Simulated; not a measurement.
# Single-point calculation, with input and output: Nb

- system: Nb (P6₃/mmc, 2 atoms in the cell)
- method: DFT, LDA, plane waves, PAW

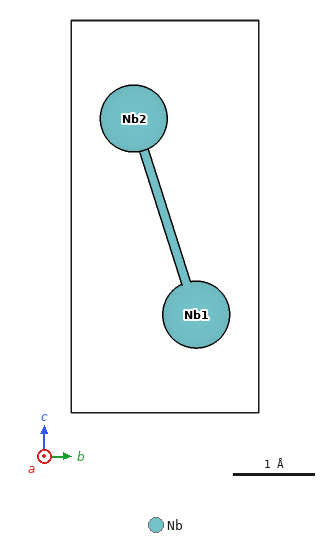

**Figure 1.** The structure as given in the input (ball-and-stick view of the cell of the calculation, along the a axis; atoms are numbered from 1 in the order of the input). An atom can appear more than once, as a periodic image. Near neighbours in the periodic cell (some may lie outside the picture): Nb has 12 Nb at 2.67 to 2.87 Å.

**Input file**
```yaml
crystal:
  lattice:
    - [2.6733213121, 0.0, 0.0]
    - [-1.3366606561, 2.3151641687, 0.0]
    - [0.0, 0.0, 4.8446080133]
  atoms:
    - { symbol: Nb, position: [0.3333333333, 0.6666666667, 0.25] }
    - { symbol: Nb, position: [0.6666666667, 0.3333333333, 0.75] }
kpoints:
  mp_grid: { grid: [15, 15, 8] }
  band_path:
    path:
      - [0.0, 0.0, 0.0]
      - [0.5, 0.0, 0.0]
      - [0.3333333333, 0.3333333333, 0.0]
      - [0.0, 0.0, 0.0]
      - [0.0, 0.0, 0.5]
      - [0.5, 0.0, 0.5]
      - [0.3333333333, 0.3333333333, 0.5]
      - [0.0, 0.0, 0.5]
      - [0.5, 0.0, 0.5]
    npoints: 8
scf:
  max_iter: 50
hamiltonian:
  xc: lda
  pseudopotentials: { kind: paw }
output:
  forces: true
  stress: true
  eigenvalues: true
  populations: true
```

Launch command:
```bash
dft run input.yaml --threads 1 --pin off --max-ram 2048MiB --backend cpu --events-out ev --progress --plain --runs-dir out
```

**What the program printed**
```
Error: YAML parse error: `scf.occupations.method` is required: fixed only where the cell keeps a band gap throughout the run, explicit beside scf.occupations.values (under evaluate: without them), else a smearing such as fermi_dirac (scf.occupations.width is optional; its entry in the input reference gives the default)
```

**Outcome**

```tsv
quantity	value
outcome	refused by the program
space group (tolerance 0.01 Å)	P6₃/mmc (194)
hardware	1 thread of Arm Neoverse V1, 112 GiB of memory available, shared host
```

A setting was made wrong on purpose: no occupation method (`scf.occupations`). The program refused the input: “YAML parse error: `scf.occupations.method` is required: fixed only where the cell keeps a band gap throughout the run, explicit beside scf.occupations.values (under evaluate: without them), else a smearing such as fermi_dirac (scf.occupations.width is optional; its entry in the input reference gives the default)”

Time and hardware: the run behind this (2 atoms in its input) lasted 0.03 s of wall time on one thread of Arm Neoverse V1. The machine was shared, so the time is rough. The program was a development build.
